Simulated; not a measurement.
# Transmission over the surface Brillouin zone: Σ5(310) grain boundary in bcc Mo with P (substitutional)

Electrons pass Σ5(310) grain boundary in bcc Mo with P (substitutional) along the stacking direction (PBE). Each point is one wave vector in the plane, which is kept on the way through; one spin is counted, at the Fermi level. The mesh has 20 × 20 points. The cell repeats in the plane, so there is one such atom to every 16 Å².

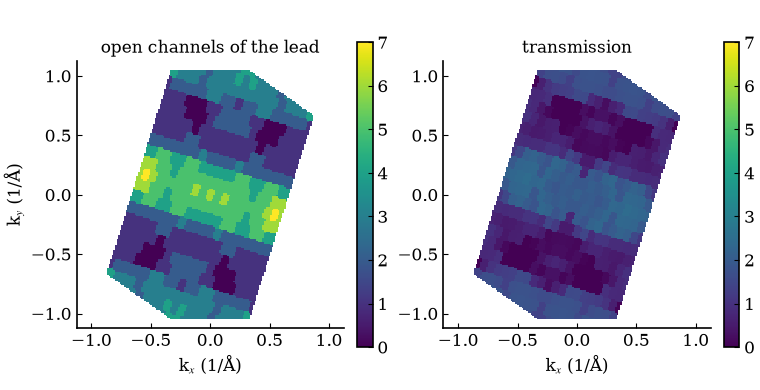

Averaged over the zone the lead offers 2.50 channels a cell and 1.1 pass, 44 %. Over 7 % of the zone the lead has no channel at this energy, so nothing can pass there.

Unless a measurement is named, the values are calculated.

Run time: 8.6 min on 4 threads of Intel Xeon Platinum 8488C (Sapphire Rapids), shared host (SCF and transmission, PBE, Mo43P, 44 atoms, k-mesh 8×8×1, cutoff 420 eV).
